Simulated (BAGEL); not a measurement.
# One shape, several levels: N2H4 (hydrazine)

Aim: a comparison of 4 runs (HF/STO-3G, HF/3-21G, HF/6-31G*, HF/cc-pVTZ) of N2H4 (hydrazine). 

The calculation is run with BAGEL 1.2.2.

8 further runs of the same task are left out: 8 set aside as unsound or not needed.

### 1 The structure to begin with

N2H4: 6 atoms, total charge 0, spin state singlet. SMILES: `NN`. The N1–H4 distance was set to 1.314 Å, away from the relaxed value.

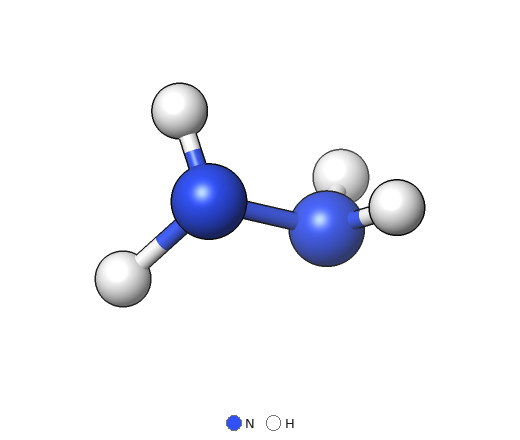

Viewed from a chosen angle; nitrogen blue, hydrogen white.

### 2 The energy at HF/STO-3G (density fitting with qzvpp-jkfit) (run 1)

input.json

```json
{ "bagel" : [

{
  "title" : "molecule",
  "basis" : "sto-3g",
  "df_basis" : "qzvpp-jkfit",
  "angstrom" : "true",
  "geometry" : [
    { "atom" : "N", "xyz" : [      -0.307240,      -0.506550,       0.351480 ] },
    { "atom" : "N", "xyz" : [       0.275160,       0.778950,       0.245480 ] },
    { "atom" : "H", "xyz" : [      -1.248340,      -0.542450,      -0.024920 ] },
    { "atom" : "H", "xyz" : [       0.438700,      -1.352200,      -0.322700 ] },
    { "atom" : "H", "xyz" : [      -0.068240,       1.299850,      -0.554120 ] },
    { "atom" : "H", "xyz" : [       0.049360,       1.298050,       1.082680 ] }
  ]
},

{ "title" : "hf" },

{ "title" : "print", "file" : "orbitals.molden", "orbitals" : "true" }

]}
```

On the command line:

```bash
$ BAGEL_NUM_THREADS=1 BAGEL input.json > input.out
```

The program printed:

```text
* using 1 threads per process

  ===============================================================
  ===============================================================

  *** Geometry ***

  { "atom" : "N", "xyz" : [     -0.580599,     -0.957241,      0.664201 ] },
  { "atom" : "N", "xyz" : [      0.519977,      1.472002,      0.463890 ] },
  { "atom" : "H", "xyz" : [     -2.359021,     -1.025082,     -0.047092 ] },
  { "atom" : "H", "xyz" : [      0.829023,     -2.555288,     -0.609815 ] },
  { "atom" : "H", "xyz" : [     -0.128955,      2.456361,     -1.047135 ] },
  { "atom" : "H", "xyz" : [      0.093277,      2.452959,      2.045969 ] },

  Number of auxiliary basis functions:      226

  Since a DF basis is specified, we compute 2- and 3-index integrals:
    o Being stored without compression. Storage requirement is 0.000 GB

  Number of basis functions:       14
  Number of electrons      :       18

    * METHOD: MOLECULE                             0.03

  *** RHF ***

  === Nuclear Repulsion ===
    40.7160957070

      * DIIS with orbital gradients will be used.

  === RHF iteration (sto-3g) ===
      0       -109.67724508          0.01361734           0.00
      1       -109.69078002          0.00295587           0.00
      2       -109.69204495          0.00122931           0.00
      3       -109.69235028          0.00028709           0.00
      4       -109.69236618          0.00008816           0.00
      5       -109.69236752          0.00002143           0.00
      6       -109.69236761          0.00000654           0.00
      7       -109.69236762          0.00000082           0.00
      8       -109.69236762          0.00000019           0.00
      9       -109.69236762          0.00000006           0.00
     10       -109.69236762          0.00000002           0.00
     11       -109.69236762          0.00000000           0.00
    * SCF iteration converged.

    * Permanent dipole moment:
           (    0.603716,    -0.263651,     0.518543) a.u.

    * METHOD: HF                                   0.04

    * METHOD: PRINT                                0.00

  ===============================================================
```

Wall time 0.34 s (1 thread of Intel Xeon Platinum 8375C at 2.90GHz (Ice Lake), shared host); peak memory 0.079 GiB.

### 3 The energy at HF/3-21G (density fitting with qzvpp-jkfit) (run 2)

input.json

```json
{ "bagel": [

{
  "title": "molecule",
  "basis": "3-21g",
  "df_basis": "qzvpp-jkfit",
  "angstrom": true,
  "geometry": [
    { "atom": "N", "xyz": [   -0.307240,   -0.506550,    0.351480 ] },
    { "atom": "N", "xyz": [    0.275160,    0.778950,    0.245480 ] },
    { "atom": "H", "xyz": [   -1.248340,   -0.542450,   -0.024920 ] },
    { "atom": "H", "xyz": [    0.438700,   -1.352200,   -0.322700 ] },
    { "atom": "H", "xyz": [   -0.068240,    1.299850,   -0.554120 ] },
    { "atom": "H", "xyz": [    0.049360,    1.298050,    1.082680 ] }
  ]
},
{ "title": "hf" },
{ "title": "print", "file": "orbitals.molden", "orbitals": true }

]}
```

On the command line:

```bash
$ BAGEL_NUM_THREADS=1 BAGEL input.json > input.out
```

The program printed:

```text
* using 1 threads per process

  ===============================================================
  ===============================================================

  *** Geometry ***

  { "atom" : "N", "xyz" : [     -0.580599,     -0.957241,      0.664201 ] },
  { "atom" : "N", "xyz" : [      0.519977,      1.472002,      0.463890 ] },
  { "atom" : "H", "xyz" : [     -2.359021,     -1.025082,     -0.047092 ] },
  { "atom" : "H", "xyz" : [      0.829023,     -2.555288,     -0.609815 ] },
  { "atom" : "H", "xyz" : [     -0.128955,      2.456361,     -1.047135 ] },
  { "atom" : "H", "xyz" : [      0.093277,      2.452959,      2.045969 ] },

  Number of auxiliary basis functions:      226

  Since a DF basis is specified, we compute 2- and 3-index integrals:
    o Being stored without compression. Storage requirement is 0.001 GB

  Number of basis functions:       26
  Number of electrons      :       18

    * METHOD: MOLECULE                             0.04

  *** RHF ***

  === Nuclear Repulsion ===
    40.7160957070

      * DIIS with orbital gradients will be used.

  === RHF iteration (3-21g) ===
      0       -110.43154520          0.03604432           0.00
      1       -110.48980847          0.01440455           0.00
      2       -110.50144404          0.00246227           0.00
      3       -110.50203176          0.00058687           0.00
      4       -110.50209019          0.00028073           0.00
      5       -110.50210283          0.00005296           0.00
      6       -110.50210359          0.00002097           0.00
      7       -110.50210371          0.00000396           0.00
      8       -110.50210371          0.00000083           0.00
      9       -110.50210371          0.00000024           0.00
     10       -110.50210371          0.00000008           0.00
     11       -110.50210371          0.00000002           0.00
     12       -110.50210371          0.00000001           0.00
    * SCF iteration converged.

    * Permanent dipole moment:
           (    0.723755,    -0.328151,     0.614588) a.u.

    * METHOD: HF                                   0.09

    * METHOD: PRINT                                0.00

  ===============================================================
```

Wall time 0.4 s (1 thread of Intel Xeon Platinum 8375C at 2.90GHz (Ice Lake), shared host); peak memory 0.079 GiB.

Run 3 isn't shown in full; the table further down has it.

### 4 A single-point energy at HF/cc-pVTZ (density fitting with qzvpp-jkfit) (run 4)

hf.json

```json
{ "bagel": [

{
  "title": "molecule",
  "basis": "cc-pvtz.json",
  "df_basis": "qzvpp-jkfit",
  "angstrom": true,
  "geometry": [
    { "atom": "N", "xyz": [      -0.307240,      -0.506550,       0.351480 ] },
    { "atom": "N", "xyz": [       0.275160,       0.778950,       0.245480 ] },
    { "atom": "H", "xyz": [      -1.248340,      -0.542450,      -0.024920 ] },
    { "atom": "H", "xyz": [       0.438700,      -1.352200,      -0.322700 ] },
    { "atom": "H", "xyz": [      -0.068240,       1.299850,      -0.554120 ] },
    { "atom": "H", "xyz": [       0.049360,       1.298050,       1.082680 ] }
  ]
},

{ "title": "hf" },

{ "title": "print", "file": "orbitals.molden", "orbitals": true }

]}
```

The basis set cc-pVTZ is read from a file made from the Basis Set Exchange's data (not shown).

On the command line:

```bash
$ BAGEL_NUM_THREADS=1 BAGEL hf.json > hf.out
```

The program printed:

```text
* using 1 threads per process

  ===============================================================
  ===============================================================

  *** Geometry ***

  { "atom" : "N", "xyz" : [     -0.580599,     -0.957241,      0.664201 ] },
  { "atom" : "N", "xyz" : [      0.519977,      1.472002,      0.463890 ] },
  { "atom" : "H", "xyz" : [     -2.359021,     -1.025082,     -0.047092 ] },
  { "atom" : "H", "xyz" : [      0.829023,     -2.555288,     -0.609815 ] },
  { "atom" : "H", "xyz" : [     -0.128955,      2.456361,     -1.047135 ] },
  { "atom" : "H", "xyz" : [      0.093277,      2.452959,      2.045969 ] },

  Number of auxiliary basis functions:      226

  Since a DF basis is specified, we compute 2- and 3-index integrals:
    o Being stored without compression. Storage requirement is 0.024 GB

  Number of basis functions:      116
  Number of electrons      :       18

    * METHOD: MOLECULE                             0.13

  *** RHF ***

  === Nuclear Repulsion ===
    40.7160957070

      * DIIS with orbital gradients will be used.

  === RHF iteration (cc-pvtz.json) ===
      0       -111.00677413          0.01997298           0.03
      1       -111.12346804          0.01224511           0.04
      2       -111.17277485          0.00158922           0.03
      3       -111.17415485          0.00041482           0.04
      4       -111.17425416          0.00015530           0.03
      5       -111.17426937          0.00004992           0.03
      6       -111.17427207          0.00001530           0.03
      7       -111.17427234          0.00000397           0.03
      8       -111.17427235          0.00000158           0.03
      9       -111.17427235          0.00000044           0.04
     10       -111.17427235          0.00000015           0.03
     11       -111.17427235          0.00000006           0.03
     12       -111.17427235          0.00000003           0.04
     13       -111.17427235          0.00000001           0.03
    * SCF iteration converged.

    * Permanent dipole moment:
           (    0.551693,    -0.263106,     0.489354) a.u.

    * METHOD: HF                                   0.60

    * METHOD: PRINT                                0.03

  ===============================================================
```

Wall time 1.1 s (1 thread of Intel Xeon Platinum 8375C at 2.90GHz (Ice Lake), shared host); peak memory 0.079 GiB.

### 5 Overview of the runs

```
run                                                              level  energy (Eh)  dipole moment (D)  HOMO energy (eV)  LUMO energy (eV)  wall time
  1                       HF/STO-3G (density fitting with qzvpp-jkfit)  -109.692368               2.13             -8.79             11.49     0.34 s
  2                        HF/3-21G (density fitting with qzvpp-jkfit)  -110.502104               2.55            -10.36              5.87      0.4 s
  3  HF/6-31G* (density fitting with qzvpp-jkfit, spherical functions)  -111.118375               2.28            -10.63              5.10     0.48 s
  4                      HF/cc-pVTZ (density fitting with qzvpp-jkfit)  -111.174272               1.99            -10.70              3.58      1.1 s
```

### 6 Summary of results

| quantity | value |
| --- | --- |
| run 4: total energy | -111.17427 Eh |
| run 4: dipole moment | 1.99 D |
| run 4: HOMO energy | -10.70 eV |
| run 4: LUMO energy | 3.58 eV |
| run 4: HOMO–LUMO gap | 14.28 eV |

**Reading.** The dipole moment (its size) runs from 1.99 D (HF/cc-pVTZ) to 2.55 D (HF/3-21G). The HOMO–LUMO gap runs from 14.28 eV (HF/cc-pVTZ) to 20.28 eV (HF/STO-3G). In run 1 the basis is minimal, so the values are rough. All runs together took 2.3 s, the longest 1.1 s.
